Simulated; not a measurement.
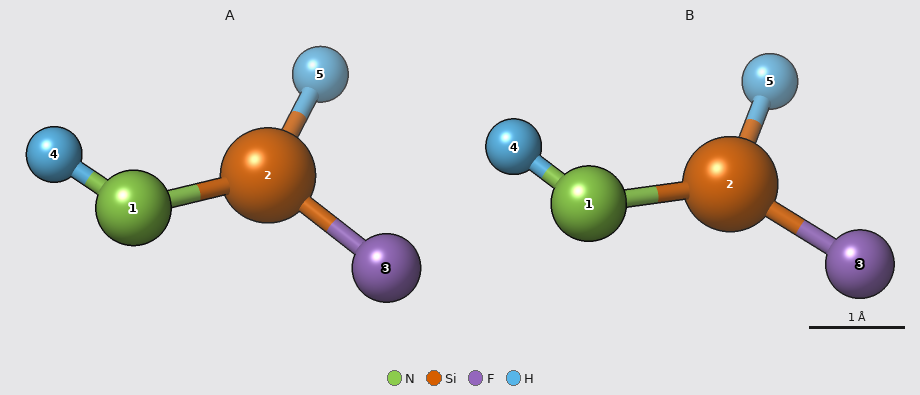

Two geometries of SiNH₂F, drawn at one scale. One is the start of a relaxation, the other its converged end. Style: ball-and-stick. Shown at a tilt.

These are results of RKS B3LYP-D4/def2-SVP, not measurements. Settings: no spin polarisation; force threshold 0.015 eV/Å; at most 40 steps.

Question: Which of the two is the end point?

Answer: Structure A is the relaxed one. The run was meant to prepare an end point of a later path (torsion) calculation, from a guessed geometry; whether the relaxed structure still is that end point isn't judged here. Over 5 accepted moves (6 points after the start) the energy falls by 20.8 kJ/mol. The largest force component goes from 1.7 to 0.003 eV/Å. The line search rejected the trial step at point 3 of the run, counted from 0. F3 moves most after the best rigid fit: 0.16 Å. Largest moves by element: F 0.16 Å, H 0.16 Å, Si 0.11 Å, N 0.07 Å. Some distances before and after: Si2–H5 1.433 → 1.480 Å, N1–Si2 1.602 → 1.586 Å, N1–H4 1.009 → 1.017 Å. Bond angles that change, for instance: N1–Si2–F3 132.8° → 119.1°, N1–Si2–H5 124.8° → 136.0°, F3–Si2–H5 102.4° → 104.9°.

Cost: the B3LYP-D4/def2-SVP relaxation behind this (5 atoms in its input) took 11 s of wall time on one thread (processor not recorded). The command was `dft run input.yaml --threads 1 --pin off --max-ram 2048MiB --backend cpu --events-out ev --progress --plain --runs-dir out`. The program was a development build.
